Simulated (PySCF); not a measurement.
**C4H10Cl2Si (SMILES CC[Si](Cl)(Cl)CC): density, localisation and related maps**

```
atom    x (Å)    y (Å)    z (Å)
  Si  -0.2745   0.0170  -0.2443
   C  -0.5892   0.0109   1.5942
   C  -2.0617   0.0098   1.9919
   H  -0.0704   0.8952   2.0058
   H  -0.0667  -0.8709   2.0060
   H  -2.1836   0.0163   3.0855
   H  -2.5805   0.8935   1.5901
   H  -2.5771  -0.8802   1.6001
   C   1.5234  -0.0317  -0.7381
   C   1.7685  -0.0152  -2.2435
   H   1.9534  -0.9388  -0.2770
   H   2.0154   0.8263  -0.2463
   H   2.8431  -0.0549  -2.4770
   H   1.2856  -0.8752  -2.7317
   H   1.3569   0.8973  -2.7007
  Cl  -1.1418   1.7190  -1.0604
  Cl  -1.2291  -1.6190  -1.0944
```

Geometry: PBE0-D3(BJ)/def2-SVP.

Level of theory: PBE0/pcSseg-1, SCF density, gas phase, non-relativistic (PySCF 2.14.0).

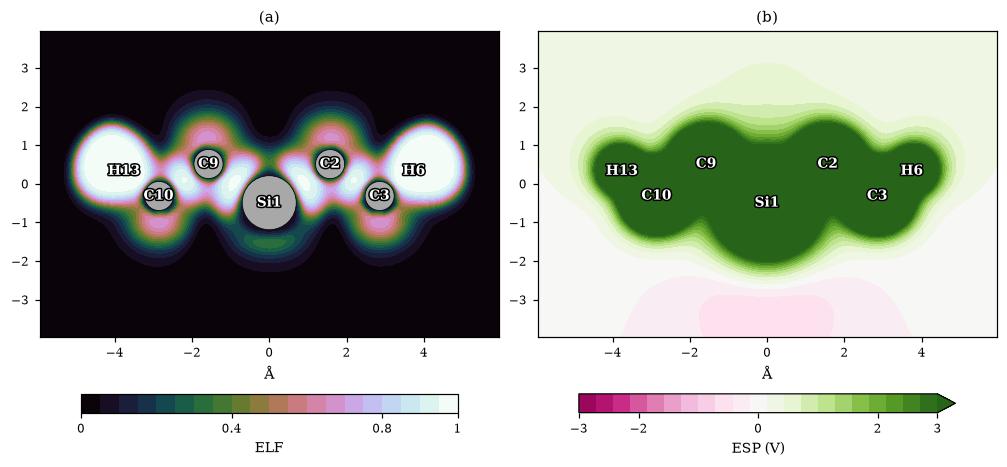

Figure 1. (a) ELF; (b) molecular electrostatic potential on the plane of atoms Si1, C2 and C3. Grey discs cover the atomic cores in the ELF map.

Read the bonding off the picture.

- The section cuts through Si, C and H sites.
- C–C (1.53 Å): the ELF peaks at about 0.95 between the atoms; a covalent bond.
- C–Si (1.87 Å): the ELF peaks at about 0.95 between the atoms; localised, covalent bonding.
- C–H (1.10 Å): the ELF climbs to about 1 towards the hydrogen, as it does in any bond to H; an ordinary covalent bond to hydrogen.
- In this plane, outside the dense part of the molecule, the potential is most negative (−0.7 V) near Cl17, which lies off the plane.

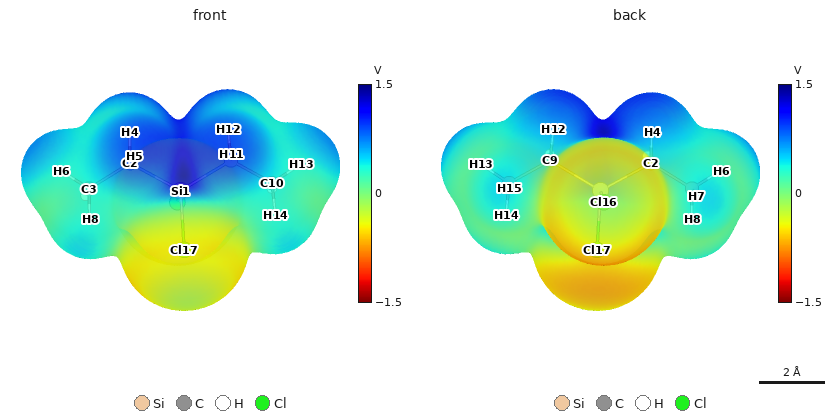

Figure 2. The electrostatic potential painted on the density surface at 0.002 e/bohr³, seen from the front and from behind; the colour scale runs from red (negative) to blue (positive).

Which sites attract a positive test charge, and which a negative one?

A positive charge is drawn to the negative regions and a negative charge to the positive ones. The most negative region (about −0.7 V) lies over Cl16 and Cl17, the most positive (about +1.3 V) over Si1.

How polar is the molecule by this calculation?

Its dipole moment is 2.74 D.

Timing: the PBE0/pcSseg-1 NMR shielding run behind this (17 atoms in its input) needed 67 s of wall time on one thread of Arm Neoverse N1, with a peak memory of 1 GiB. The host was shared, so the time is rough.
